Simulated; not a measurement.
# NiI3 (ReO3 type): one cell, many starting occupations (series 2)

How far apart do the states of NiI3 (ReO3 type) lie when only the starting occupations change? Cell and atoms stay fixed. The cell was built by placing the elements on the sites of a structure type; the runs don't test whether it is the stable form.

Method: DFT PBE without U, plane waves, PAW.

## Step 1: The system as given

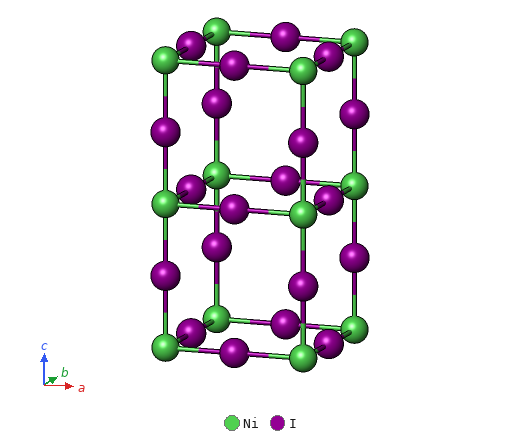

Start, viewed slightly off an axis; nickel green, iodine purple. 1×1×2 cells are drawn. Atoms on the faces are drawn again on the opposite ones.

As a file:

```xyz
4
Lattice="5.6371 0.0000 0.0000 0.0000 5.6371 0.0000 0.0000 0.0000 5.6371" Properties=species:S:1:pos:R:3 pbc="T T T"
Ni    0.0000    0.0000    0.0000
I     2.8185    0.0000    0.0000
I     0.0000    0.0000    2.8185
I     0.0000    2.8185    0.0000
```

Magnetic order typed: ferromagnetic.

The runs: random orbitals: single harmonics, second filling; random orbitals: fully mixed, first filling; random orbitals: single harmonics, first filling; random orbitals: fully mixed, one electron fewer; random orbitals: drawn by pairs, second filling.

An earlier series on this cell reached its lowest free state from «from atoms, default search», perhaps among other starts (it ended with site moments under 0.05 μB).

## Step 2: Random orbitals: single harmonics, second filling

Input file input.yaml:

```yaml
crystal:
  lattice:
    - [5.63708717, 0.0, 0.0]
    - [0.0, 5.63708717, 0.0]
    - [0.0, 0.0, 5.63708717]
  atoms:
    - { symbol: Ni, position: [0.0, 0.0, 0.0], spin: 1.0 }
    - { symbol: I, position: [0.5, 0.0, 0.0] }
    - { symbol: I, position: [0.0, 0.0, 0.5] }
    - { symbol: I, position: [0.0, 0.5, 0.0] }
basis:
  ecutwfc: 420
  ecutrho_ratio: 4
kpoints:
  mp_grid: { grid: [4, 4, 4] }
hamiltonian:
  xc: pbe
  hubbard:
    sites:
      - { site: 0, l: d, u_eff: 0.0, starting_ns: [{ spin: up, occupation_matrix: s0up }, { spin: down, occupation_matrix: s0down }] }
    occupation_matrices:
      s0up:
        matrix:
          - [0.97, 0.0, 0.0, 0.0, 0.0]
          - [0.0, 0.97, 0.0, 0.0, 0.0]
          - [0.0, 0.0, 0.97, 0.0, 0.0]
          - [0.0, 0.0, 0.0, 0.02, 0.0]
          - [0.0, 0.0, 0.0, 0.0, 0.97]
      s0down:
        matrix:
          - [0.97, 0.0, 0.0, 0.0, 0.0]
          - [0.0, 0.97, 0.0, 0.0, 0.0]
          - [0.0, 0.0, 0.02, 0.0, 0.0]
          - [0.0, 0.0, 0.0, 0.97, 0.0]
          - [0.0, 0.0, 0.0, 0.0, 0.02]
    ns_hold: { iters: 5 }
scf:
  occupations: { method: gaussian, width: 0.05 }
  lower_state_search: "off"
  max_iter: 150
output:
  forces: true
  stress: true
  eigenvalues: true
  populations: true
  hubbard: { sites: [{ site: 0, l: d }] }
magnetization:
  spin_polarized: true
```

The typed matrices put 0.97 on the chosen orbitals and 0.02 on the others, and are held for 5 cycles.

Started as:

```bash
> dft run input.yaml --threads 2 --pin off --max-ram 3072MiB --backend cpu --events-out ev --progress --plain --runs-dir out
```

The log of the run, shortened:

```text
Warning: crystal.symmetry: narrowed to the stabiliser of the occupation matrices — unitary ops 48 → 8; lowered by the specified shell (site 0, l: d); largest admitted image defect 4.4e-16, smallest excluded 7.1e-1 — at a splitting's scale: the group the occupation matrices' own texture admits
Warning: RAYON_NUM_THREADS=2 ignored (pool sized by the plan → 2); use --threads N
Ni: projections on atomic orbitals take those of the free atom [Ne] 3s2 3p6 3d8 4s2, of charge +0.00 (hamiltonian.pseudopotentials.projection_atoms); the dataset's partial waves leave at most 1.6e-6 of an orbital's norm unspanned inside its sphere
I: projections on atomic orbitals take those of the free atom [Kr] 4d10 5s2 5p5, of charge +0.00 (hamiltonian.pseudopotentials.projection_atoms); the dataset's partial waves leave at most 9.4e-6 of an orbital's norm unspanned inside its sphere
[...]
Pseudopotentials: kind: paw
Pseudopotential: Ni, paw, valence charge 18, recommended cutoff 420 eV (normal), Ni.paw
Pseudopotential: I, paw, valence charge 17, recommended cutoff 420 eV (normal), I.paw
Functional definition: PBE
[...]
Crystal: 4 atoms, lattice volume = 179.128 Å³
Basis set: ecut = 420 eV, 3431 PW (Γ), exchange–correlation on 80×80×80 points (8 copies of the dense FFT grid, shifted against one another)
Bands: 42, of which v1, the nominal top of the filled ones, is band 35 counted from 1 (34 counted from 0)
Symmetry: 8 space group operations
k-points: 27 of 64
[...]
Starting moments: Σ|m| = 1 μB on 1 of 4 sites
[...]
SCF iter   1: F=—  HF=-28367.072179 eV  |F-HF|=—  |Δ(HF+E_count)|=         —  Δρ=5.17e-2 (↑2.98e-2 ↓5.17e-2)  dr2=2.88e0  dr2_m=1.38e0  M=1.158 μB ∫|m|=1.693 μB  β_m=1.00  ethr=3.10e-3  ⟨swp⟩=7.9  Hψ=9886  notcnv=0  defer=2
[...]
WARN: the starting moments were not kept: the SCF closed with an absolute magnetisation of 4.3e-6 μB, where they sum to 1 μB in size (1 site). That is at most 0.1 of that sum. Measured as dr2_m measures the in/out step, that magnetisation stands 3.3e-12 eV from none, at or under the [...]
WARN: hamiltonian.hubbard: on 2 of 2 specified blocks the occupation matrix of this SCF's result fails the test of the specified filling. At site 0 ↑ (sites count from 0 in the list of atoms of the cell that this SCF solves) the least filled combination of the orbitals specified full has [...]
E sigma→0 (E₀):  -28377.705132 eV
Entropy (-TS):   -0.004518 eV (-1.129 meV/atom)
Fermi energy:    2.895900 eV
[...]
--- Specified on-site occupations, and those of the state reported ---
  electrons in the specified blocks: 6.8500 specified, 8.8113 found
  site 0 (l=d) ↓: largest change of an orbital's occupation 0.9703; electrons 2.9500 specified, 4.4056 found; spectral distance 0.9869
  site 0 (l=d) ↑: largest change of an orbital's occupation 0.6974; electrons 3.9000 specified, 4.4056 found; spectral distance 0.7426
--- Forces (eV/Å), atoms counted from 1 ---
  atom   1  Ni     0.00000000     0.00000000     0.00000000
  atom   2  I     -0.00000000     0.00000000     0.00000000
  atom   3  I     -0.00000000     0.00000000     0.00000000
  atom   4  I      0.00000000     0.00000000     0.00000000
[...]
--- Stress (GPa, compression-positive) ---
       -3.386435       0.000000       0.000000
        0.000000      -3.386422       0.000000
        0.000000       0.000000      -3.386426
  P = ⅓ Tr σ = -3.3864 GPa (-33.864 kbar)
--- Band table (eV; the first three rows and the last of 54) ---
[...]
Occupation matrices written to <dir>
--- Löwdin populations: 4 sites ---
  site symbol       q [e]    m [muB]
     0     Ni     17.4512    -0.0000
     1      I     17.1177     0.0000
     2      I     17.1177     0.0000
     3      I     17.1177     0.0000
  spilling = 0.002838 (of n_electrons = 69.000000)
--- Occupation matrices: 1 shell (run DFT+U table (all-electron-ortho-atomic); ε = 2.00e-2, provisional) ---
  Ni0 d_3D: site group Oh (m-3m)
  Ni0 d_3D up     Tr n = 4.4056  λ = 0.717 0.717 0.990 0.990 0.990  [2× z2 0.50 (Eg 1.00) Eg(1.00) | 3× xz 0.33 (T2g 1.00) T2g(1.00)]
  Ni0 d_3D dn     Tr n = 4.4056  λ = 0.717 0.717 0.990 0.990 0.990  [2× z2 0.50 (Eg 1.00) Eg(1.00) | 3× xz 0.33 (T2g 1.00) T2g(1.00)]
  specified occupation → Ni0 d_3D up: matrix, ‖Δ‖_F = 0.7426, Tr Δ = -0.5056, displaced = 0.5054, d_λ = 0.7426; orbital distance = 0.7071
  specified occupation → Ni0 d_3D dn: matrix, ‖Δ‖_F = 1.4181, Tr Δ = -1.4556, displaced = 1.2330, d_λ = 0.9869; orbital distance = 2.0000
  Tr n, λ and their labels are of the run-group-symmetrised matrices; stabiliser: 96 of 96 elements of G0×{1,Θ} (closed), max defect 1.6e-6 at τ = 4.2e-3
```

Run time: 39 s. Hardware: 2 threads of AMD EPYC 7R43 (Zen 3), shared host; peak memory 0.75 GiB.

Result: no gap, pressure -3.4 GPa, no moment over 0.05 μB in any sphere, largest force component 0.00 eV/Å, 8 symmetry operations imposed. The program reports that the typed filling wasn't kept.

How the shells are filled (orbitals counted by the eigenvalues of the occupation matrices):

| shell | channel | electrons | over 0.8 | 0.2 to 0.8 | under 0.2 |
| --- | --- | --- | --- | --- | --- |
| Ni 3d (atom 1) | up | 4.41 | 3 | 2 | 0 |
| Ni 3d (atom 1) | down | 4.41 | 3 | 2 | 0 |

## Step 3: Random orbitals: fully mixed, first filling

Edit input.yaml of step 2 so:

```diff
@@ -6,3 +6,3 @@
   atoms:
-    - { symbol: Ni, position: [0.0, 0.0, 0.0], spin: 1.0 }
+    - { symbol: Ni, position: [0.0, 0.0, 0.0], spin: 3.0 }
     - { symbol: I, position: [0.5, 0.0, 0.0] }
@@ -26,3 +26,3 @@
           - [0.0, 0.0, 0.97, 0.0, 0.0]
-          - [0.0, 0.0, 0.0, 0.02, 0.0]
+          - [0.0, 0.0, 0.0, 0.97, 0.0]
           - [0.0, 0.0, 0.0, 0.0, 0.97]
@@ -30,8 +30,8 @@
         matrix:
-          - [0.97, 0.0, 0.0, 0.0, 0.0]
-          - [0.0, 0.97, 0.0, 0.0, 0.0]
-          - [0.0, 0.0, 0.02, 0.0, 0.0]
-          - [0.0, 0.0, 0.0, 0.97, 0.0]
-          - [0.0, 0.0, 0.0, 0.0, 0.02]
-    ns_hold: { iters: 5 }
+          - [0.77139, 0.14855, -0.05495, 0.33704, 0.10274]
+          - [0.14855, 0.36943, 0.34594, -0.08526, 0.24667]
+          - [-0.05495, 0.34594, 0.42178, -0.19398, 0.24483]
+          - [0.33704, -0.08526, -0.19398, 0.24326, -0.06134]
+          - [0.10274, 0.24667, 0.24483, -0.06134, 0.19414]
+    ns_hold: { iters: 12 }
 scf:
```

The typed matrices put 0.97 on the chosen orbitals and 0.02 on the others, and are held for 12 cycles.

Started as:

```bash
> dft run input.yaml --threads 2 --pin off --max-ram 3072MiB --backend cpu --events-out ev --progress --plain --runs-dir out
```

The log of the run, shortened:

```text
Warning: crystal.symmetry: narrowed to the stabiliser of the occupation matrices — unitary ops 48 → 2; lowered by the specified shell (site 0, l: d); largest admitted image defect 4.4e-16, smallest excluded 2.5e-1 — at a splitting's scale: the group the occupation matrices' own texture admits
Warning: RAYON_NUM_THREADS=2 ignored (pool sized by the plan → 2); use --threads N
Ni: projections on atomic orbitals take those of the free atom [Ne] 3s2 3p6 3d8 4s2, of charge +0.00 (hamiltonian.pseudopotentials.projection_atoms); the dataset's partial waves leave at most 1.6e-6 of an orbital's norm unspanned inside its sphere
I: projections on atomic orbitals take those of the free atom [Kr] 4d10 5s2 5p5, of charge +0.00 (hamiltonian.pseudopotentials.projection_atoms); the dataset's partial waves leave at most 9.4e-6 of an orbital's norm unspanned inside its sphere
[...]
[... 4 set-up lines as earlier in the session ...]
[...]
Crystal: 4 atoms, lattice volume = 179.128 Å³
[...]
WARN: the starting moments were not kept: the SCF closed with an absolute magnetisation of 1.0e-5 μB, where they sum to 3 μB in size (1 site). That is at most 0.1 of that sum. Measured as dr2_m measures the in/out step, that magnetisation stands 4.7e-11 eV from none, at or under the [...]
--- Stress (GPa, compression-positive) ---
       -3.386430       0.000001       0.000001
        0.000001      -3.386435      -0.000001
        0.000001      -0.000001      -3.386428
  P = ⅓ Tr σ = -3.3864 GPa (-33.864 kbar)
--- Band table (eV; the first three rows and the last of 72) ---
[...]
Occupation matrices written to <dir>
--- Löwdin populations: 4 sites ---
  site symbol       q [e]    m [muB]
     0     Ni     17.4512     0.0000
     1      I     17.1177    -0.0000
     2      I     17.1177    -0.0000
     3      I     17.1177    -0.0000
  spilling = 0.002838 (of n_electrons = 69.000000)
--- Occupation matrices: 1 shell (run DFT+U table (all-electron-ortho-atomic); ε = 2.00e-2, provisional) ---
  Ni0 d_3D: site group Oh (m-3m)
  Ni0 d_3D up     Tr n = 4.4056  λ = 0.717 0.717 0.990 0.990 0.990  [2× z2 0.50 (Eg 1.00) Eg(1.00) | 3× xz 0.33 (T2g 1.00) T2g(1.00)]
  Ni0 d_3D dn     Tr n = 4.4056  λ = 0.717 0.717 0.990 0.990 0.990  [2× z2 0.50 (Eg 1.00) Eg(1.00) | 3× xz 0.33 (T2g 1.00) T2g(1.00)]
  specified occupation → Ni0 d_3D up: matrix, ‖Δ‖_F = 0.3590, Tr Δ = +0.4444, displaced = 0.2830, d_λ = 0.3590; orbital distance = 0.0000
  specified occupation → Ni0 d_3D dn: matrix, ‖Δ‖_F = 1.5643, Tr Δ = -2.4056, displaced = 1.4505, d_λ = 1.3838; orbital distance = 1.4264
  Tr n, λ and their labels are of the run-group-symmetrised matrices; stabiliser: 96 of 96 elements of G0×{1,Θ} (closed), max defect 7.2e-6 at τ = 4.2e-3
```

It took 95 s on 2 threads of AMD EPYC 7R43 (Zen 3), shared host; peak memory 0.85 GiB.

End state: no gap, pressure -3.4 GPa, no moment over 0.05 μB in any sphere, largest force component 0.00 eV/Å, 2 symmetry operations imposed. The program reports that the typed filling wasn't kept.

How the shells are filled (orbitals counted by the eigenvalues of the occupation matrices):

```
         shell  channel  electrons  over 0.8  0.2 to 0.8  under 0.2
Ni 3d (atom 1)       up       4.41         3           2          0
Ni 3d (atom 1)     down       4.41         3           2          0
```

[end of part 1 of 2]
